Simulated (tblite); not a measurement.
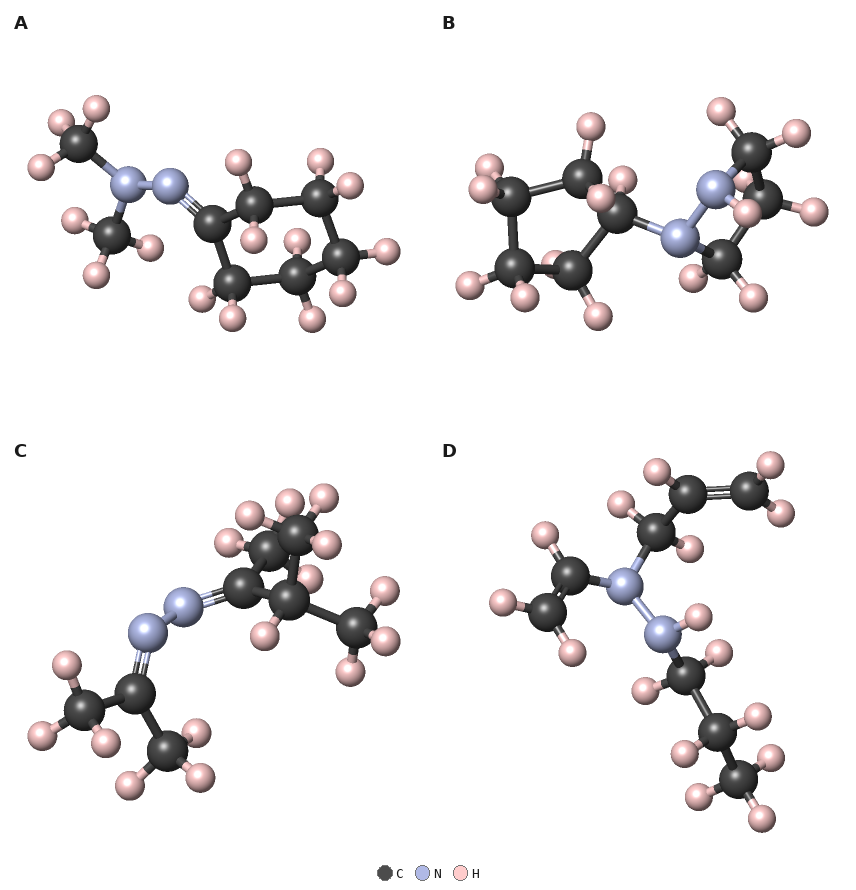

(Drawn from a calculation with tblite.)

```xyz
26
charge 0, multiplicity 1
C     2.5872   -0.4485   -1.0678
C     2.7830    0.1373    0.3263
C     1.4069    0.7135    0.6391
C     0.4176   -0.3191    0.0813
N    -0.7383    0.3480   -0.5108
C    -1.8500   -0.5599   -0.7982
C    -2.7451   -0.5609    0.4612
C    -2.2157    0.6530    1.2549
N    -1.2657    1.3312    0.3690
C     1.1998   -1.0937   -1.0024
H     2.5875    0.3579   -1.8014
H     3.3626   -1.1631   -1.3412
H     3.0312   -0.6550    1.0355
H     3.5684    0.8911    0.3604
H     1.2592    1.6499    0.1025
H     1.2520    0.8980    1.7001
H     0.1104   -1.0101    0.8824
H    -1.4850   -1.5513   -1.0585
H    -2.3980   -0.1534   -1.6544
H    -3.7954   -0.4451    0.1989
H    -2.6319   -1.4831    1.0289
H    -1.6698    0.3276    2.1451
H    -3.0029    1.3385    1.5657
H    -1.7587    2.0051   -0.2144
H     0.6870   -1.0279   -1.9607
H     1.2827   -2.1462   -0.7283
```

> Which picture belongs to the input above?

B. The file holds C8H16N2, `C1CCC(N2CCCN2)C1`.
